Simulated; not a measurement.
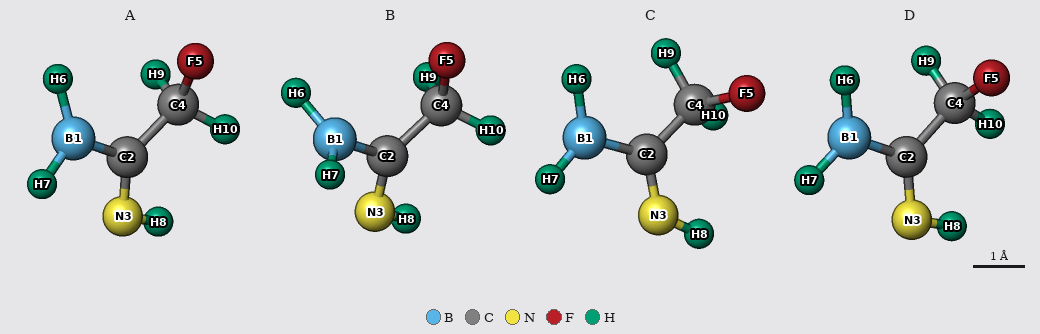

4 geometries from one relaxation of C2H5BFN (coarse preliminary run), in shuffled order. A ball-and-stick model, seen at a tilt.

The start comes from a force field.

Level of theory: RKS PBE-D4/def2-SVP. (force threshold 0.03 eV/Å; at most 200 steps)

Q: Order the frames from highest to lowest energy.

A: C, D, A, B. They are steps 0, 10, 15, 25, at +16.8 kcal/mol, +2.94 kcal/mol, +1.78 kcal/mol relative to the last. The atom that moves furthest after the best rigid fit is H10 (1.22 Å). By element the largest moves are H 1.22 Å, F 1.07 Å, N 0.63 Å, B 0.28 Å, C 0.18 Å. Near-neighbour distances that change, for instance: C4–H9 1.175 → 1.115 Å, C4–H10 1.059 → 1.114 Å, C2–C4 1.467 → 1.510 Å, B1–H7 1.169 → 1.213 Å. Bond angles that change, for instance: C2–N3–H8 125.8° → 112.2°, N3–C2–C4 117.4° → 127.4°, B1–C2–C4 124.7° → 119.2°. Among other motions, groups turn about C2–C4 by about 80°, B1–C2 by about 65°. After 23 accepted moves (25 points after the start) the energy has fallen by 16.8 kcal/mol. Largest force component: 4.7 eV/Å at the start, 0.023 eV/Å at the end. The line search rejected the trial steps at points 8, 21 of the run, counted from 0.

Cost: the run behind this (10 atoms in its input) took 48 s on 2 threads of Arm Neoverse V1. Launch command: `dft run in.yaml --threads 2 --pin off --events-out ev --progress --plain --max-ram 4352MiB`. The host was shared, so the time is rough. The program was a development build.
